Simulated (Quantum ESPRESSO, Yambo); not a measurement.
# A GW chain in Yambo: BiTeI (2H monolayer (Janus)), part 3 of 3

How does a plane-wave GW calculation on BiTeI (2H monolayer (Janus)) run from the first input to the gap?

Quantum ESPRESSO 7.5 and Yambo 5.3.0; PBE and many-body steps on it, plane waves. Known limits of the many-body steps: not at the basis limit; no spin-orbit coupling.

So far. Step 3 (Bands along the symmetry lines): The gap is 1.666 eV, as in the run before at this level. Step 4 (Empty states on the mesh, 6×6×1 mesh, 113 bands): On this mesh the gap is 1.666 eV.

## Step 6: Screening and self-energy, 6×6×1 mesh, 113 bands, screening to 74.8 eV

Now the one-shot GW correction: screening in the RPA, then the self-energy of the levels asked for.

This step: G0W0 on PBE, plane waves, norm-conserving pseudopotentials.

gw1.in reads:

```
HF_and_locXC
gw0
dyson
ppa
em1d
rim_cut
rim_w
RandQpts= 3000000
RandGvec= 100 RL
CUTGeo= "slab z"
RandGvecW= 9 RL
EXXRLvcs= 88 Ry
VXCRLvcs= 352 Ry
Chimod= "HARTREE"
% BndsRnXp
 1 | 113 |
%
NGsBlkXp= 5.5 Ry
% LongDrXp
 1 | 1 | 0 |
%
% GbndRnge
 1 | 113 |
%
DysSolver= "n"
ExtendOut
PPAPntXp= 27.21138 eV
% QPkrange
 1 | 7 | 28 | 41 |
%
```

Started as:

```console
> OMP_NUM_THREADS=1 mpirun -n 4 yambo -F gw1.in -J gw1 -C gw1 > gw1.log
```

Output:

```text
 Yambo, version 5.3.0

 [02] CORE Variables Setup
 =========================

  [... cell, symmetries and grids as in the set-up ...]

  [02.05] Energies & Occupations
  ==============================

  [X] === General ===
  [X] Electronic Temperature                        :  0.000000  0.000000 [eV K]
  [X] Bosonic    Temperature                        :  0.000000  0.000000 [eV K]
  [X] Finite Temperature mode                       : no
  [X] El. density                                   :  0.26418E+24 [cm-3]
  [X] Fermi Level                                   : -0.009690 [eV]

  [X] === Gaps and Widths ===
  [X] Conduction Band Min                           :  1.665674 [eV]
  [X] Valence Band Max                              :  0.000000 [eV]
  [X] Filled Bands                                  :   36
  [X] Empty Bands                                   :   37  113
  [X] Direct Gap                                    :  2.073204 [eV]
  [X] Direct Gap localized at k                     :   7
  [X] Indirect Gap                                  :  1.665674 [eV]
  [X] Indirect Gap between kpts                     :   1   7
  [X] Last valence band width                       :  0.540944 [eV]
  [X] 1st conduction band width                     :  0.636450 [eV]

 [03] Transferred momenta grid and indexing
 ==========================================

 IBZ Q-points                                      :   7
 BZ  Q-points                                      :   36

 K/Q-points units:
 rlu = crystal or reduced units; cc = cartesian coordinates; iku = interal k-units

 Q [1]          [rlu]:  0.000000  0.000000  0.000000
 Q [2]          [rlu]:  0.37066E-17  0.16667       0.0000
 Q [3]          [rlu]:  0.74133E-17  0.33333       0.0000
 Q [4]          [rlu]: -0.11120E-16 -0.50000       0.0000
 Q [5]          [rlu]:  0.166667  0.166667  0.000000
 Q [6]          [rlu]:  0.166667  0.333333  0.000000
 Q [7]          [rlu]:  0.333333  0.333333  0.000000

 [04] Coloumb potential Random Integration (RIM)
 ===============================================

 Performing RIM of v_slab

  [04.01] RIM initialization
  ==========================

  * Diagonal components only detected *

  8 x (sBL volume)        :  0.029970 [a.u.]
  sBZ random points       :  3000000
  Points outside the sBZ  :  24001124
  RL volume               :  0.134866 [a.u.]
  Integrated volume       :  0.134860 [a.u.]

  [04.02] RIM integrals
  =====================

  Gamma point sphere radius             :  0.034920 [a.u.]
  Points outside the sphere             :  2398760
  [Int_sBZ(q=0) 1/q^2]*(Vol_sBZ)^(-1/3) =:  7.500403
                                 should be <:  7.795600

  Summary of Coulomb integrals for non-metallic bands |Q|[au] RIM/Bare

  Q [1] 0.100000E-4 0.962133 * Q [2] 0.148720 1.002676
  Q [5] 0.257590 1.025787 * Q [3] 0.297440 1.024301
  Q [6] 0.393476 1.017725 * Q [4] 0.446160 1.014754
  Q [7] 0.515181 1.011220
  Non-periodic chartesian directions : none
  Optical renormalization            :  32.12534 [au]
  Polarizability dimension           : length

 [05] Coloumb potential CutOffslab
 =================================

 Cut directionsZ
 Slab Cutoff:Z
 Symmetry test passed : yes

 [06] Dipoles
 ============

  [06.01] Setup: observables and procedures
  =========================================

  [WARNING] [x,Vnl] slows the Dipoles computation. To neglect it rename the ns.kb_pp file

 [07] Dynamic Dielectric Matrix (PPA)
 ====================================

 [WR./gw1//ndb.pp]---------------------------------------------------------------
  Brillouin Zone Q/K grids (IBZ/BZ)                :    7   36    7   36
  RL vectors                                       :  29699 [WF]
  Coulomb cutoff potential                         : slab z
  Electronic Temperature                           :  0.000000 [K]
  Bosonic    Temperature                           :  0.000000 [K]
  PPA    diel. fun.  energies                      : Perdew, Burke & Ernzerhof(X)+Perdew, Burke & Ernzerhof(C)
  wavefunctions                                    : Perdew, Burke & Ernzerhof(X)+Perdew, Burke & Ernzerhof(C)
  Global Gauge                                     : length
  X matrix size                                    :   487
  X band range                                     :    1  113
  X e/h energy range                               : -1.000000 -1.000000 [eV]
  X Time ordering                                  : R
  X Hxc Kernel                                     : HARTREE
  X Drude frequency                                :  0.000000  0.000000
  X poles                                          :  100.0000 [o/o]
  RL vectors in the sum                            :  29699
  [r,Vnl] included                                 : yes
  Field direction                                  :  0.707107E-5  0.707107E-5   0.00000
  BZ energy Double Grid                            : no
  BZ energy DbGd points                            : 0
  BZ Q point size factor                           : -1.000000
  X Optical Averaged directions                    : none

 [08] Local Exchange-Correlation + Non-Local Fock
 ================================================

 [VXC] Plane waves :  205181
 [EXS] Plane waves :  25595

 QP @ state[ 1 ] K range:   1   7
 QP @ state[ 1 ] b range:   28   41

 [xc] Functional : Perdew, Burke & Ernzerhof(X)+Perdew, Burke & Ernzerhof(C)
 [xc] LIBXC used to calculate xc functional
  PP Number of Atomic Species                      :  3
  NLCC RL compoments                               :  205181
  PP Number of Atomic Species                      :  3
  NLCC RL compoments                               :  205181

 [xc] E_xc :  -59.21154 [Ha]
      E_xc :  -118.4231 [Ry]

  Local XC kind (lXC) : Perdew, Burke & Ernzerhof(X)+Perdew, Burke & Ernzerhof(C)
  Non-Local XC kind (nlXC) : Hartree-Fock

  Corrections @ K [1] :  [eV]
 <28|nlXC|28> = -20.54892  0.16273E-16 <28|lXC|28> = -13.73367  0.47204E-16
 <29|nlXC|29> = -21.37029  0.10923E-16 <29|lXC|29> = -14.76242 -0.37763E-15
 <30|nlXC|30> = -19.33839  0.82808E-17 <30|lXC|30> = -14.85832 -0.47204E-16
 <31|nlXC|31> = -15.08054 -0.15348E-18 <31|lXC|31> = -12.16071  0.000000
 <32|nlXC|32> = -15.02082 -0.84208E-17 <32|lXC|32> = -12.88478  0.37763E-15
 <33|nlXC|33> = -15.02083  0.86696E-17 <33|lXC|33> = -12.88477  0.000000
 <34|nlXC|34> = -13.70741  0.28031E-19 <34|lXC|34> = -12.03056  0.000000
 <35|nlXC|35> = -15.39460 -0.70732E-17 <35|lXC|35> = -13.40016  0.000000
 <36|nlXC|36> = -15.39462  0.80584E-18 <36|lXC|36> = -13.40016 -0.37763E-15
 <37|nlXC|37> = -8.381732  0.34272E-17 <37|lXC|37> = -11.63269  0.000000
[...]
Corrections @ K [2] :  [eV]
[...]
Corrections @ K [3] :  [eV]
[...]
Corrections @ K [4] :  [eV]
[...]
Corrections @ K [5] :  [eV]
[...]
Corrections @ K [6] :  [eV]
[...]
Corrections @ K [7] :  [eV]
[...]
<37|nlXC|37> = -7.856582  0.48733E-17 <37|lXC|37> = -10.87432 -0.47204E-16
 <38|nlXC|38> = -8.478578 -0.82386E-18 <38|lXC|38> = -12.24586  0.94408E-16
 <39|nlXC|39> = -8.431478 -0.77547E-18 <39|lXC|39> = -12.46916  0.000000
 <40|nlXC|40> = -3.603563 -0.10892E-18 <40|lXC|40> = -7.496886 -0.47204E-16
 <41|nlXC|41> = -3.825063  0.64790E-18 <41|lXC|41> = -7.637474 -0.94408E-16

  [08.01] Hartree-Fock occupations report
  =======================================

  [Hartree-Fock] === General ===
  [Hartree-Fock] Electronic Temperature             :  0.000000  0.000000 [eV K]
  [Hartree-Fock] Bosonic    Temperature             :  0.000000  0.000000 [eV K]
  [Hartree-Fock] Finite Temperature mode            : no
  [Hartree-Fock] El. density                        :  0.26418E+24 [cm-3]
  [Hartree-Fock] Fermi Level                        : -0.009690 [eV]

  [Hartree-Fock] === Gaps and Widths ===
  [Hartree-Fock] Conduction Band Min                :  4.683410 [eV]
  [Hartree-Fock] Valence Band Max                   : -1.696039 [eV]
  [Hartree-Fock] Filled Bands                       :   36
  [Hartree-Fock] Empty Bands                        :   37  113
  [Hartree-Fock] Direct Gap                         :  6.753707 [eV]
  [Hartree-Fock] Direct Gap localized at k          :  2
  [Hartree-Fock] Indirect Gap                       :  6.379449 [eV]
  [Hartree-Fock] Indirect Gap between kpts          :   2   7
  [Hartree-Fock] Last valence band width            :  1.230381 [eV]
  [Hartree-Fock] 1st conduction band width          :  1.007254 [eV]

 [09] Dyson equation: Newton solver
 ==================================

  [09.01] RIM-W interpolation
  ===========================

  [WARNING] RIM-W works only for 2D semiconductors with slab cutoff
  Found compatible q grid: 2D
  q_min[ 1 ]:  0.16667      0.61623E-12   0.0000     [rlu]
   0.166667  0.083333  0.000000 [iku]
  q_min[ 2 ]:  0.37066E-17  0.16667       0.0000     [rlu]
   0.44729E-11  0.16667       0.0000     [iku]
  G-vectors :   9
  G-vectors loaded:   63
  Number of interpolated frequencies:  2

  Evaluating coefficients q = 0
  Evaluating coefficients q = 0

  [09.02] RIM-W integrals
  =======================

  8 x (sBL volume)        :  0.029970 [a.u.]
  sBZ random points       :  3000000
  Points outside the sBZ  :  24001124
  RL volume               :  0.134866 [a.u.]
  Integrated volume       :  0.134860 [a.u.]

  [09.03] RIM integrals
  =====================

  Comparison between head Wc = W - v averages: < Wc > [au] RIM-W/RIM

   < -Wc [Q = 1] > 0.292004E-1 0.374029E-4 * < -Wc [Q = 2] > 0.005074 0.004929
   < -Wc [Q = 3] > 0.988348E-3 0.972204E-3 * < -Wc [Q = 4] > 0.342200E-3 0.338795E-3
   < -Wc [Q = 5] > 0.001419 0.001392 * < -Wc [Q = 6] > 0.483327E-3 0.478672E-3
   < -Wc [Q = 7] > 0.234050E-3 0.232746E-3

  Comparison between head Wc = W - v averages: < Wc > [au] RIM-W/RIM

   < -Wc [G = 1,G`=0] > 0.292004E-1 0.374029E-4 * < -Wc [G = 2,G`=0] >-0.001591 0.000000
   < -Wc [G = 3,G`=0] >-0.001591 0.000000 * < -Wc [G = 4,G`=0] >-0.461092E-4  0.00000
   < -Wc [G = 5,G`=0] >-0.461052E-4  0.00000 * < -Wc [G = 6,G`=0] > 0.142851E-3  0.00000
   < -Wc [G = 7,G`=0] > 0.142844E-3  0.00000 * < -Wc [G = 8,G`=0] >-0.120094E-4  0.00000
   < -Wc [G = 9,G`=0] >-0.120086E-4  0.00000

 [10] G0W0 (W PPA)
 =================

 [  GW  ] Bands range     :    1  113
 [GW/PPA] G damping       :  0.100000 [eV]

 QP @ state[ 1 ] K range:   1   7
 QP @ state[ 1 ] b range:   28   41

  Sc/G bands                                       :    1  113
  Sc/G damping                                     :  0.100000 ev
  Sc bands terminator                              : no
  Sx RL components                                 :  25595

  QP @ state[ 1 ] K range                          :   1   7
  QP @ state[ 1 ] b range                          :   28   41
  GF energies kind                                 : Perdew, Burke & Ernzerhof(X)+Perdew, Burke & Ernzerhof(C)
  GF WF`s kind                                     : Perdew, Burke & Ernzerhof(X)+Perdew, Burke & Ernzerhof(C)
  Xs energies kind                                 : Perdew, Burke & Ernzerhof(X)+Perdew, Burke & Ernzerhof(C)
  Xs WF`s kind                                     : Perdew, Burke & Ernzerhof(X)+Perdew, Burke & Ernzerhof(C)

 [14] Game Over & Game summary
```

Numbers from this step:

| Quantity | Value |
| --- | --- |
| G0W0 gap on the mesh | 2.540 eV |
| starting gap on the mesh | 1.666 eV |
| k of the valence top | 0, 0, 0 |
| k of the conduction bottom | 0.3333, 0.3333, 0 |
| least direct G0W0 gap on the computed points | 2.994 eV |
| Z at the valence top | 0.7543 |
| Z at the conduction bottom | 0.7691 |

The gap on the mesh goes from 1.67 eV to 2.54 eV, a correction of +0.87 eV.

Limits: finite bands, cutoff and mesh; no spin-orbit coupling. v1 is the top filled band, c1 the lowest empty one. Levels before and after the correction, in eV, zero at the valence-band top of each column:

|  | conduction bottom | valence top |
| --- | --- | --- |
| Kohn-Sham | 1.67 | 0.00 |
| G0W0 | 2.54 | 0.00 |

|  | level | energy (eV) |
| --- | --- | --- |
| Kohn-Sham | Γ v3 | -0.654 |
| Kohn-Sham | Γ v2-v1 | 0.000 |
| Kohn-Sham | Γ c1 | 2.167 |
| Kohn-Sham | Γ c2-c3 | 2.188 |
| Kohn-Sham | (0.333 0.333 0) v3 | -1.633 |
| Kohn-Sham | (0.333 0.333 0) v2 | -0.685 |
| Kohn-Sham | (0.333 0.333 0) v1 | -0.408 |
| Kohn-Sham | (0.333 0.333 0) c1 | 1.666 |
| Kohn-Sham | (0.333 0.333 0) c2 | 3.448 |
| Kohn-Sham | (0.333 0.333 0) c3 | 3.572 |
| G0W0 | Γ v3 | -0.726 |
| G0W0 | Γ v2-v1 | 0.000 |
| G0W0 | Γ c1 | 3.181 |
| G0W0 | Γ c2-c3 | 3.218 |
| G0W0 | (0.333 0.333 0) v3 | -1.936 |
| G0W0 | (0.333 0.333 0) v2 | -0.786 |
| G0W0 | (0.333 0.333 0) v1 | -0.535 |
| G0W0 | (0.333 0.333 0) c1 | 2.540 |
| G0W0 | (0.333 0.333 0) c2 | 4.610 |
| G0W0 | (0.333 0.333 0) c3 | 4.773 |

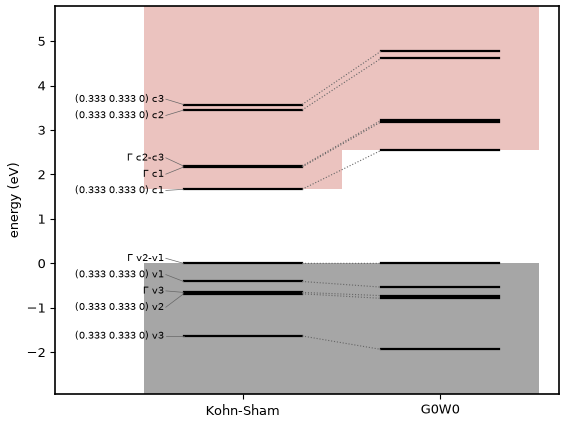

Levels before and after the correction. Shaded: valence and conduction bands.

## Step 7: Where the time went

Times are wall times on the hardware named with each run, good to a factor of about two.

| step | time | memory (GiB) |
| --- | --- | --- |
| ground state | 79 s | 1.2 |
| bands along the symmetry lines | 32 s | 0.95 |
| empty states on the mesh | 75 s | 1.5 |

## Step 8: Summary of results

| Quantity | Value |
| --- | --- |
| PBE gap | 1.67 eV, indirect |
| G0W0 gap on the mesh | 2.54 eV |
| GW settings | 6×6×1 mesh, 113 bands, screening to 74.8 eV, Godby-Needs plasmon pole |
| known limits | not at the basis limit; no spin-orbit coupling |

**Reading.** G0W0 moves the gap on the mesh from 1.67 eV to 2.54 eV (+0.87 eV), with Z of 0.75 and 0.77 at the edges. The dearest step here is «screening and self-energy». Bands and cutoff are finite, so the gap is not at the basis limit. The miss can reach some tenths of an eV and take either sign; the mesh is an error of its own. Where an edge is built on 6p states of lead, bismuth or thallium, scalar-relativistic gaps usually stand too wide, by a few tenths to over one eV. The many-body steps are scalar-relativistic: spin-orbit coupling is not in them.

[Paths, hosts, dates, memory and timing lines, banners, echoed tables and standing remarks are left out of the program output.]

[Logs are printed without paths, hosts, clocks, repeated set-up lines and the standing remarks that a program may print on its own settings, such as how far it seeks lower states.]

[Runs of the session that timed out or met a known fault of the program may be left out.]

[Hosts, paths, dates, database ids (printed as entryN), source tags and the programs' standing remarks are cut or masked in the printed files.]
